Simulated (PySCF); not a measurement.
# TiH₄S₄ (-2): ligand-field states

What do calculations give for the ligand-field states of TiH₄S₄ (-2)?

Programs: PySCF 2.14.0, with routines of our own; each step states its level. All values are computed. Atoms count from 0.

### 1 The system as given

9 atoms, charge -2, states of the metal's open shell are computed; geometry from: model geometry, bond lengths from ionic radii.

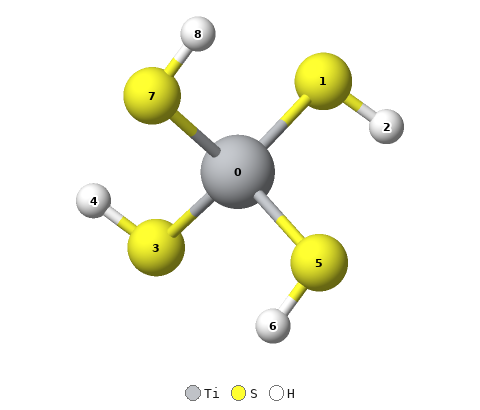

The starting geometry (titanium light grey, sulfur yellow, hydrogen white); sticks join atoms by distance alone.

### 2 Ligand-field states: state-averaged CASSCF in water

The job: settings as JSON, then the geometry in Å.

```
{"job": {"kind": "lf", "basis": {"metal": "x2c-TZVPall", "ligand": "x2c-SVPall"}, "nevpt": true, "solvent": "water"}, "charge": -2, "metal": "Ti", "open_shell": "d2"}
Ti     0.000000     0.000000     0.000000
S      1.431828     1.431828     1.431829
H      0.642785     2.509547     1.576167
S     -1.431828    -1.431828     1.431829
H     -0.642785    -2.509547     1.576167
S     -1.431828     1.431828    -1.431829
H     -2.509547     0.642785    -1.576167
S      1.431828    -1.431828    -1.431829
H      2.509547    -0.642785    -1.576167
```

Level: state-averaged CASSCF of the metal d shell, SC-NEVPT2 on the averaged canonical orbitals, state-interaction spin-orbit coupling.

Command:

```bash
OMP_NUM_THREADS=1 python lf_run.py task.json out
```

The driver reads the jobs from task.json and runs them one after another.

Output:

```text
basis functions 140, electrons 92, active (2e, 5o)
stage 1: DIIS on the effective Fock matrix, level shift 0.30
cycle   1  E = -2448.6340560269  dE = -2.449e+03  max|g| = 6.920e-01
cycle   2  E = -2449.1211822374  dE = -4.871e-01  max|g| = 3.947e-01
cycle   3  E = -2449.2960564237  dE = -1.749e-01  max|g| = 1.743e-01
cycle   4  E = -2449.3444624862  dE = -4.841e-02  max|g| = 4.752e-02
cycle   5  E = -2449.3572942821  dE = -1.283e-02  max|g| = 3.022e-02
cycle   6  E = -2449.3608348621  dE = -3.541e-03  max|g| = 1.990e-02
cycle   7  E = -2449.3615952013  dE = -7.603e-04  max|g| = 1.317e-02
cycle   8  E = -2449.3618015505  dE = -2.063e-04  max|g| = 8.563e-03
cycle   9  E = -2449.3618685632  dE = -6.701e-05  max|g| = 5.486e-03
cycle  10  E = -2449.3619019064  dE = -3.334e-05  max|g| = 3.873e-03
cycle  11  E = -2449.3619172080  dE = -1.530e-05  max|g| = 2.498e-03
cycle  12  E = -2449.3619216737  dE = -4.466e-06  max|g| = 1.601e-03
cycle  13  E = -2449.3619234748  dE = -1.801e-06  max|g| = 1.214e-03
cycle  14  E = -2449.3619244101  dE = -9.353e-07  max|g| = 8.454e-04
cycle  15  E = -2449.3619248754  dE = -4.653e-07  max|g| = 6.117e-04
cycle  16  E = -2449.3619250968  dE = -2.214e-07  max|g| = 3.854e-04
cycle  17  E = -2449.3619251873  dE = -9.045e-08  max|g| = 2.698e-04
cycle  18  E = -2449.3619252235  dE = -3.619e-08  max|g| = 1.722e-04
cycle  19  E = -2449.3619252416  dE = -1.809e-08  max|g| = 1.250e-04
cycle  20  E = -2449.3619252512  dE = -9.675e-09  max|g| = 9.033e-05
cycle  21  E = -2449.3619252557  dE = -4.464e-09  max|g| = 6.015e-05
cycle  22  E = -2449.3619252581  dE = -2.365e-09  max|g| = 4.346e-05
cycle  23  E = -2449.3619252593  dE = -1.241e-09  max|g| = 3.372e-05
cycle  24  E = -2449.3619252600  dE = -7.153e-10  max|g| = 2.486e-05
cycle  25  E = -2449.3619252605  dE = -4.229e-10  max|g| = 2.012e-05
cycle  26  E = -2449.3619252607  dE = -2.119e-10  max|g| = 1.398e-05
cycle  27  E = -2449.3619252608  dE = -1.219e-10  max|g| = 1.026e-05
cycle  28  E = -2449.3619252608  dE = -5.821e-11  max|g| = 8.044e-06
converged average energy = -2449.3619252608

 mult deg   label        CASSCF/cm-1   NEVPT2/cm-1
   3   1   3B                  0.0           0.0
   3   2   3E               2688.2        2016.9
   3   1   3A               6354.9        5859.5
   1   1   1A               9782.2        7086.7
   3   1   3B               6724.3        7423.1
   3   2   3E               7666.8        7669.3
   1   1   1B              10835.0        8706.2
   1   2   1E              13272.4       10696.7
   3   1   3A              15198.9       12480.3
   3   2   3E              16406.0       13976.5
   1   1   1B              16660.2       14897.7
   1   1   1A              17803.1       15532.1
   1   1   1B              18970.8       16475.9
   1   2   1E              18881.7       16767.3
   1   1   1A              18752.5       16846.9
   1   1   1A              21009.2       19059.9
   1   1   1B              21675.1       19402.0
   1   2   1E              22112.1       19964.2
   1   1   1A              41551.7       33480.0

spin-orbit levels / cm-1
      0.00  x1  3B 0.99
      3.64  x2  3B 1.00
   1979.16  x1  3E 1.00
   1990.24  x1  3E 0.99
   2031.15  x2  3E 1.00
   2066.46  x1  3E 1.00
   2072.35  x1  3E 1.00
   5858.58  x1  3A 0.99
   5868.18  x2  3A 1.00
   7103.71  x1  1A 0.99
   7355.88  x1  3B 0.79 3E 0.20
   7402.72  x2  3B 0.90 3E 0.10
   7643.88  x1  3E 1.00
   7706.52  x1  3E 0.79 3B 0.21
   7714.79  x2  3E 0.89 3B 0.10
   7719.68  x1  3E 1.00
   7728.14  x1  3E 0.99
   8731.40  x1  1B 0.99
  10704.90  x2  1E 1.00
  12489.16  x1  3A 1.00
  12493.45  x2  3A 1.00
  13943.06  x1  3E 1.00
  13944.60  x1  3E 1.00
  13992.34  x2  3E 1.00
  14006.58  x1  3E 0.97
  14034.68  x1  3E 1.00
  14936.70  x1  1B 0.97
  15544.76  x1  1A 1.00
  16489.58  x1  1B 1.00
  16780.19  x2  1E 1.00
```

Run time: 15 s. Hardware: 1 thread of Intel Xeon Platinum 8259CL at 2.50GHz, shared host; peak memory 0.37 GiB.

Key values:

| quantity | value |
| --- | --- |
| spin-orbit constant ζ | 100 cm⁻¹ |

Powder susceptibility:

| T (K) | χT (cm³ K/mol) | μ(eff) |
| --- | --- | --- |
| 2 | 0.573 | 2.14 |
| 5 | 0.802 | 2.53 |
| 10 | 0.854 | 2.61 |
| 20 | 0.874 | 2.64 |
| 30 | 0.883 | 2.66 |
| 50 | 0.896 | 2.68 |
| 75 | 0.912 | 2.70 |
| 100 | 0.927 | 2.72 |
| 150 | 0.957 | 2.77 |
| 200 | 0.987 | 2.81 |
| 250 | 1.016 | 2.85 |
| 300 | 1.046 | 2.89 |

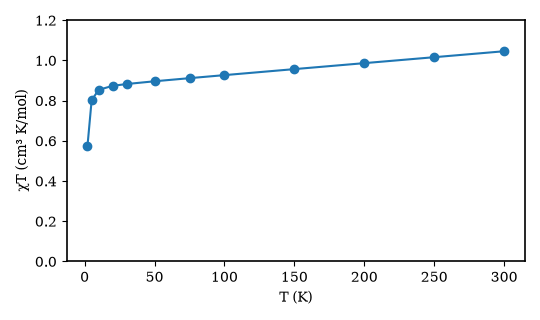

χT against temperature.

### 3 Ligand-field states: state-averaged CASSCF (angle to the S4 axis at 45°) in water

The job: settings as JSON, then the geometry in Å.

```
{"job": {"kind": "lf", "basis": {"metal": "x2c-TZVPall", "ligand": "x2c-SVPall"}, "nevpt": true, "solvent": "water", "reuse": true}, "charge": -2, "metal": "Ti", "open_shell": "d2"}
Ti     0.000000     0.000000     0.000000
S      1.240000     1.240000     1.753625
H      0.431619     2.298381     1.930402
S     -1.240000    -1.240000     1.753625
H     -0.431619    -2.298381     1.930402
S     -1.240000     1.240000    -1.753625
H     -2.298381     0.431619    -1.930402
S      1.240000    -1.240000    -1.753625
H      2.298381    -0.431619    -1.930402
```

Level: state-averaged CASSCF of the metal d shell, SC-NEVPT2 on the averaged canonical orbitals, state-interaction spin-orbit coupling.

Output:

```text
basis functions 140, electrons 92, active (2e, 5o)
start from the orbitals of the previous structure
stage 1: DIIS on the effective Fock matrix, level shift 0.30
cycle   1  E = -2447.4910687445  dE = -2.447e+03  max|g| = 1.496e+00
cycle   2  E = -2449.0900385755  dE = -1.599e+00  max|g| = 4.466e-01
cycle   3  E = -2449.2849506395  dE = -1.949e-01  max|g| = 1.535e-01
cycle   4  E = -2449.3223366909  dE = -3.739e-02  max|g| = 8.538e-02
cycle   5  E = -2449.3348841735  dE = -1.255e-02  max|g| = 5.259e-02
cycle   6  E = -2449.3384535734  dE = -3.569e-03  max|g| = 3.122e-02
cycle   7  E = -2449.3397380611  dE = -1.284e-03  max|g| = 1.749e-02
cycle   8  E = -2449.3402328792  dE = -4.948e-04  max|g| = 1.011e-02
cycle   9  E = -2449.3404018580  dE = -1.690e-04  max|g| = 5.432e-03
cycle  10  E = -2449.3404550974  dE = -5.324e-05  max|g| = 2.872e-03
cycle  11  E = -2449.3404733214  dE = -1.822e-05  max|g| = 1.988e-03
cycle  12  E = -2449.3404796895  dE = -6.368e-06  max|g| = 1.310e-03
cycle  13  E = -2449.3404822607  dE = -2.571e-06  max|g| = 8.637e-04
cycle  14  E = -2449.3404832056  dE = -9.449e-07  max|g| = 5.655e-04
cycle  15  E = -2449.3404835670  dE = -3.614e-07  max|g| = 3.613e-04
cycle  16  E = -2449.3404836978  dE = -1.308e-07  max|g| = 2.240e-04
cycle  17  E = -2449.3404837550  dE = -5.720e-08  max|g| = 1.340e-04
cycle  18  E = -2449.3404837804  dE = -2.536e-08  max|g| = 8.271e-05
cycle  19  E = -2449.3404837913  dE = -1.097e-08  max|g| = 6.017e-05
cycle  20  E = -2449.3404837961  dE = -4.805e-09  max|g| = 3.303e-05
cycle  21  E = -2449.3404837974  dE = -1.251e-09  max|g| = 2.764e-05
cycle  22  E = -2449.3404837981  dE = -6.958e-10  max|g| = 1.863e-05
cycle  23  E = -2449.3404837984  dE = -2.624e-10  max|g| = 1.102e-05
cycle  24  E = -2449.3404837985  dE = -1.137e-10  max|g| = 8.332e-06
converged average energy = -2449.3404837985

 mult deg   label        CASSCF/cm-1   NEVPT2/cm-1
   3   1   3B                  0.0           0.0
   3   2   3E               3417.6        3135.1
   3   1   3B               4243.9        4731.6
   3   1   3A               6018.2        5528.7
   1   1   1A               8934.3        6784.9
   3   2   3E               6829.1        7064.4
   1   1   1B              11512.7        9242.9
   1   2   1E              13552.2       11505.0
   3   1   3A              14534.6       12502.2
   1   1   1A              14607.4       12747.7
   1   1   1B              15750.0       13943.5
   3   2   3E              16737.2       14260.5
   1   1   1A              16075.2       14558.0
   1   2   1E              19204.8       17151.9
   1   1   1A              20478.9       18288.8
   1   1   1B              20722.4       18534.8
   1   2   1E              21361.5       19252.7
   1   1   1B              22649.7       20250.1
   1   1   1A              40928.8       32832.4

spin-orbit levels / cm-1
      0.00  x1  3B 1.00
      0.82  x2  3B 1.00
   3075.31  x1  3E 1.00
   3082.43  x1  3E 1.00
   3142.92  x2  3E 1.00
   3195.39  x1  3E 1.00
   3202.25  x1  3E 1.00
   4728.43  x1  3B 1.00
   4736.46  x2  3B 1.00
   5516.57  x1  3A 0.98
   5533.07  x2  3A 1.00
   6802.89  x1  1A 0.97
   7053.19  x1  3E 1.00
   7059.56  x1  3E 1.00
   7077.96  x2  3E 0.99
   7093.71  x1  3E 1.00
   7105.58  x1  3E 0.98
   9252.78  x1  1B 1.00
  11503.45  x2  1E 0.99
  12506.88  x1  3A 1.00
  12516.99  x2  3A 0.99
  12756.01  x1  1A 1.00
  13910.48  x1  1B 0.90 3E 0.10
  14212.89  x1  3E 0.97
  14222.12  x1  3E 1.00
  14271.76  x2  3E 1.00
  14315.72  x1  3E 1.00
  14355.20  x1  3E 0.90 1B 0.10
  14578.11  x1  1A 0.97
  17160.91  x2  1E 1.00
```

Wall time 12 s (1 thread of Intel Xeon Platinum 8259CL at 2.50GHz, shared host); peak memory 0.38 GiB.

In short:

| quantity | value |
| --- | --- |
| spin-orbit constant ζ | 99 cm⁻¹ |

Powder susceptibility:

| T (K) | χT (cm³ K/mol) | μ(eff) |
| --- | --- | --- |
| 2 | 0.884 | 2.66 |
| 20 | 0.912 | 2.70 |
| 100 | 0.948 | 2.75 |
| 300 | 1.035 | 2.88 |

### 4 Ligand-field states: state-averaged CASSCF (angle to the S4 axis at 50°) in water

The job: settings as JSON, then the geometry in Å.

```
{"job": {"kind": "lf", "basis": {"metal": "x2c-TZVPall", "ligand": "x2c-SVPall"}, "nevpt": true, "solvent": "water", "reuse": true}, "charge": -2, "metal": "Ti", "open_shell": "d2"}
Ti     0.000000     0.000000     0.000000
S      1.343355     1.343355     1.594113
H      0.545392     2.412154     1.754810
S     -1.343355    -1.343355     1.594113
H     -0.545392    -2.412154     1.754810
S     -1.343355     1.343355    -1.594113
H     -2.412154     0.545392    -1.754810
S      1.343355    -1.343355    -1.594113
H      2.412154    -0.545392    -1.754810
```

Method: state-averaged CASSCF of the metal d shell, SC-NEVPT2 on the averaged canonical orbitals, state-interaction spin-orbit coupling.

Output:

```text
basis functions 140, electrons 92, active (2e, 5o)
start from the orbitals of the previous structure
stage 1: DIIS on the effective Fock matrix, level shift 0.30
cycle   1  E = -2448.7417726758  dE = -2.449e+03  max|g| = 8.224e-01
cycle   2  E = -2449.2745180749  dE = -5.327e-01  max|g| = 2.821e-01
cycle   3  E = -2449.3382960705  dE = -6.378e-02  max|g| = 8.543e-02
cycle   4  E = -2449.3513530228  dE = -1.306e-02  max|g| = 3.828e-02
cycle   5  E = -2449.3545226964  dE = -3.170e-03  max|g| = 2.499e-02
cycle   6  E = -2449.3555824453  dE = -1.060e-03  max|g| = 1.458e-02
cycle   7  E = -2449.3560452145  dE = -4.628e-04  max|g| = 7.102e-03
cycle   8  E = -2449.3561973228  dE = -1.521e-04  max|g| = 4.453e-03
cycle   9  E = -2449.3562415116  dE = -4.419e-05  max|g| = 2.646e-03
cycle  10  E = -2449.3562558893  dE = -1.438e-05  max|g| = 1.862e-03
cycle  11  E = -2449.3562609274  dE = -5.038e-06  max|g| = 1.262e-03
cycle  12  E = -2449.3562626008  dE = -1.673e-06  max|g| = 8.480e-04
cycle  13  E = -2449.3562632075  dE = -6.067e-07  max|g| = 5.500e-04
cycle  14  E = -2449.3562634435  dE = -2.360e-07  max|g| = 3.546e-04
cycle  15  E = -2449.3562635315  dE = -8.799e-08  max|g| = 2.224e-04
cycle  16  E = -2449.3562635662  dE = -3.475e-08  max|g| = 1.376e-04
cycle  17  E = -2449.3562635786  dE = -1.237e-08  max|g| = 8.307e-05
cycle  18  E = -2449.3562635833  dE = -4.713e-09  max|g| = 4.878e-05
cycle  19  E = -2449.3562635854  dE = -2.076e-09  max|g| = 2.803e-05
cycle  20  E = -2449.3562635861  dE = -6.949e-10  max|g| = 1.614e-05
cycle  21  E = -2449.3562635863  dE = -2.510e-10  max|g| = 9.160e-06
converged average energy = -2449.3562635863

 mult deg   label        CASSCF/cm-1   NEVPT2/cm-1
   3   1   3B                  0.0           0.0
   3   2   3E               2963.0        2341.7
   3   1   3A               6284.4        5683.2
   3   1   3B               5449.1        6037.9
   1   1   1A               9292.4        6761.6
   3   2   3E               7182.2        7214.7
   1   1   1B              11209.6        8991.8
   1   2   1E              13322.0       10869.6
   3   1   3A              14491.7       11937.0
   1   1   1A              16038.8       13852.3
   3   2   3E              16493.0       13955.2
   1   1   1B              16354.8       14604.0
   1   1   1A              17802.5       16062.1
   1   2   1E              19188.2       17003.1
   1   1   1B              19717.5       17227.5
   1   1   1A              20405.9       18309.7
   1   2   1E              21453.4       19257.6
   1   1   1B              21901.5       19358.5
   1   1   1A              41082.0       32854.4

spin-orbit levels / cm-1
      0.00  x1  3B 1.00
      2.50  x2  3B 1.00
   2294.51  x1  3E 1.00
   2303.98  x1  3E 1.00
   2353.45  x2  3E 1.00
   2396.46  x1  3E 1.00
   2402.48  x1  3E 1.00
   5674.27  x1  3A 0.98
   5689.50  x2  3A 1.00
   6027.51  x1  3B 0.98
   6040.75  x2  3B 0.99
   6781.95  x1  1A 0.98
   7195.51  x1  3E 1.00
   7208.49  x1  3E 0.98
   7234.78  x2  3E 0.99
   7256.15  x1  3E 1.00
   7266.26  x1  3E 0.99
   9006.62  x1  1B 1.00
  10872.27  x2  1E 0.99
  11944.95  x1  3A 1.00
  11952.86  x2  3A 0.99
  13856.61  x1  1A 0.91 3E 0.09
  13918.49  x1  3E 1.00
  13925.63  x1  3E 0.91 1A 0.09
  13968.62  x2  3E 1.00
  13978.07  x1  3E 0.95 1B 0.05
  14012.89  x1  3E 1.00
  14647.83  x1  1B 0.95 3E 0.05
  16075.71  x1  1A 1.00
  17014.41  x2  1E 1.00
```

Run time: 11 s. Hardware: 1 thread of Intel Xeon Platinum 8259CL at 2.50GHz, shared host; peak memory 0.38 GiB.

Key values:

| quantity | value |
| --- | --- |
| spin-orbit constant ζ | 99 cm⁻¹ |

Powder susceptibility:

| T (K) | χT (cm³ K/mol) | μ(eff) |
| --- | --- | --- |
| 2 | 0.715 | 2.39 |
| 20 | 0.890 | 2.67 |
| 100 | 0.935 | 2.73 |
| 300 | 1.041 | 2.88 |

### 5 Ligand-field states: state-averaged CASSCF (angle to the S4 axis at 60°) in water

The job: settings as JSON, then the geometry in Å.

```
{"job": {"kind": "lf", "basis": {"metal": "x2c-TZVPall", "ligand": "x2c-SVPall"}, "nevpt": true, "solvent": "water", "reuse": true}, "charge": -2, "metal": "Ti", "open_shell": "d2"}
Ti     0.000000     0.000000     0.000000
S      1.518684     1.518684     1.240000
H      0.738396     2.605158     1.365000
S     -1.518684    -1.518684     1.240000
H     -0.738396    -2.605158     1.365000
S     -1.518684     1.518684    -1.240000
H     -2.605158     0.738396    -1.365000
S      1.518684    -1.518684    -1.240000
H      2.605158    -0.738396    -1.365000
```

Method: state-averaged CASSCF of the metal d shell, SC-NEVPT2 on the averaged canonical orbitals, state-interaction spin-orbit coupling.

Output:

```text
basis functions 140, electrons 92, active (2e, 5o)
start from the orbitals of the previous structure
stage 1: DIIS on the effective Fock matrix, level shift 0.30
cycle   1  E = -2447.5364560625  dE = -2.448e+03  max|g| = 1.331e+00
cycle   2  E = -2449.1014696039  dE = -1.565e+00  max|g| = 3.942e-01
cycle   3  E = -2449.3029787914  dE = -2.015e-01  max|g| = 1.349e-01
cycle   4  E = -2449.3444307014  dE = -4.145e-02  max|g| = 6.589e-02
cycle   5  E = -2449.3573137049  dE = -1.288e-02  max|g| = 3.652e-02
cycle   6  E = -2449.3607784163  dE = -3.465e-03  max|g| = 2.387e-02
cycle   7  E = -2449.3621026912  dE = -1.324e-03  max|g| = 1.445e-02
cycle   8  E = -2449.3625911577  dE = -4.885e-04  max|g| = 8.302e-03
cycle   9  E = -2449.3627385155  dE = -1.474e-04  max|g| = 4.897e-03
cycle  10  E = -2449.3627829135  dE = -4.440e-05  max|g| = 2.879e-03
cycle  11  E = -2449.3627974710  dE = -1.456e-05  max|g| = 1.696e-03
cycle  12  E = -2449.3628021602  dE = -4.689e-06  max|g| = 1.168e-03
cycle  13  E = -2449.3628038560  dE = -1.696e-06  max|g| = 7.970e-04
cycle  14  E = -2449.3628044358  dE = -5.798e-07  max|g| = 5.313e-04
cycle  15  E = -2449.3628046415  dE = -2.057e-07  max|g| = 3.461e-04
cycle  16  E = -2449.3628047153  dE = -7.376e-08  max|g| = 2.208e-04
cycle  17  E = -2449.3628047460  dE = -3.072e-08  max|g| = 1.382e-04
cycle  18  E = -2449.3628047577  dE = -1.168e-08  max|g| = 8.591e-05
cycle  19  E = -2449.3628047622  dE = -4.493e-09  max|g| = 5.204e-05
cycle  20  E = -2449.3628047638  dE = -1.642e-09  max|g| = 3.121e-05
cycle  21  E = -2449.3628047644  dE = -5.493e-10  max|g| = 1.868e-05
cycle  22  E = -2449.3628047646  dE = -2.169e-10  max|g| = 1.123e-05
cycle  23  E = -2449.3628047647  dE = -8.367e-11  max|g| = 6.644e-06
converged average energy = -2449.3628047647

 mult deg   label        CASSCF/cm-1   NEVPT2/cm-1
   3   1   3B                  0.0           0.0
   3   2   3E               2536.2        2126.6
   3   1   3A               6211.0        6104.5
   1   1   1A              10459.7        7849.9
   3   2   3E               8224.6        8300.4
   1   1   1B              10349.6        8384.1
   3   1   3B               8296.4        9151.7
   1   2   1E              13398.8       11011.3
   3   1   3A              16846.2       14349.6
   3   2   3E              16642.2       14646.1
   1   1   1B              16660.6       15018.1
   1   1   1B              18366.1       16179.3
   1   1   1A              18153.8       16240.0
   1   2   1E              18228.9       16277.4
   1   1   1A              20220.0       18153.5
   1   1   1B              22045.5       20335.7
   1   1   1A              23156.8       21268.1
   1   2   1E              23461.5       21683.8
   1   1   1A              42590.9       35080.7

spin-orbit levels / cm-1
      0.00  x1  3B 1.00
      3.67  x2  3B 1.00
   2096.06  x1  3E 1.00
   2106.61  x1  3E 0.99
   2140.04  x2  3E 1.00
   2168.25  x1  3E 1.00
   2174.46  x1  3E 1.00
   6109.64  x1  3A 0.99
   6113.53  x2  3A 1.00
   7860.30  x1  1A 0.99
   8167.26  x1  3E 0.70 1B 0.27
   8269.67  x1  3E 1.00
   8303.40  x2  3E 0.99
   8354.85  x1  3E 1.00
   8363.03  x1  3E 0.99
   8469.84  x1  1B 0.72 3E 0.28
   9171.87  x2  3B 0.99
   9188.07  x1  3B 0.97
  11020.87  x2  1E 1.00
  14342.07  x1  3A 0.93 3E 0.07
  14352.90  x2  3A 0.97
  14617.48  x1  3E 1.00
  14635.34  x1  3E 0.93 3A 0.07
  14636.67  x1  3E 0.87 1B 0.13
  14669.02  x2  3E 0.97
  14698.77  x1  3E 1.00
  15090.54  x1  1B 0.87 3E 0.13
  16192.52  x1  1B 1.00
  16252.51  x1  1A 1.00
  16289.88  x2  1E 1.00
```

Run time: 11 s. Hardware: 1 thread of Intel Xeon Platinum 8259CL at 2.50GHz, shared host; peak memory 0.38 GiB.

Key values:

| quantity | value |
| --- | --- |
| spin-orbit constant ζ | 100 cm⁻¹ |

Powder susceptibility:

| T (K) | χT (cm³ K/mol) | μ(eff) |
| --- | --- | --- |
| 2 | 0.574 | 2.14 |
| 20 | 0.879 | 2.65 |
| 100 | 0.931 | 2.73 |
| 300 | 1.045 | 2.89 |

(Continued in part 2 of 2.)
